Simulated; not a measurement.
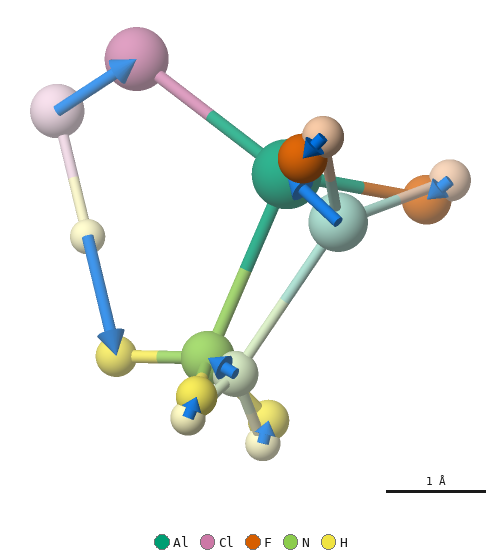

This is a relaxation of AlNH3ClF2. The starting structure is drawn faded, the final one solid; blue arrows show the displacements, at their true length. The two geometries are superimposed by the best rigid fit.

A ball-and-stick model, seen at a tilt.

The run was meant to prepare an end point of a later path (reaction) calculation, from a guessed geometry; whether the relaxed structure still is that end point isn't judged here.

The calculation used RKS PBE-D4/def2-SVP. Set-up: no spin polarisation; force threshold 0.03 eV/Å; at most 50 steps.

> What happened in the run?

Over 13 accepted moves (14 points after the start) the energy falls by 217.1 kJ/mol. The largest force component goes from 1.5 to 0.015 eV/Å. The line search rejected the trial step at point 10 of the run, counted from 0. The atom that moves furthest after the best rigid fit is an H atom (1.29 Å). Largest moves by element: H 1.29 Å, Cl 1.00 Å, Al 0.78 Å, N 0.36 Å, F 0.31 Å. Among the contacts that change: Cl–H 1.347 → 3.034 Å, Al–Cl 3.422 → 2.128 Å, H–N 2.249 → 1.030 Å, Al–N 1.870 → 2.022 Å. New bonds form, among them: Al–Cl (3.42 → 2.13 Å), H–N (2.25 → 1.03 Å). Bonds break, among them: Cl–H (1.35 → 3.03 Å). Bond angles that change, for instance: F–Al–N 119.4° → 99.7°, Al–N–H 120.5° → 110.6°, F–Al–F 121.3° → 116.8°. The run took 13 s on 2 threads of Intel(R) Xeon(R) 6975P-C (Granite Rapids), on a shared host, peak memory 0.17 GiB.

Limits of the set-up: the start holds two separate molecules, 2.2 Å apart at their closest, whose relative position is a soft coordinate.
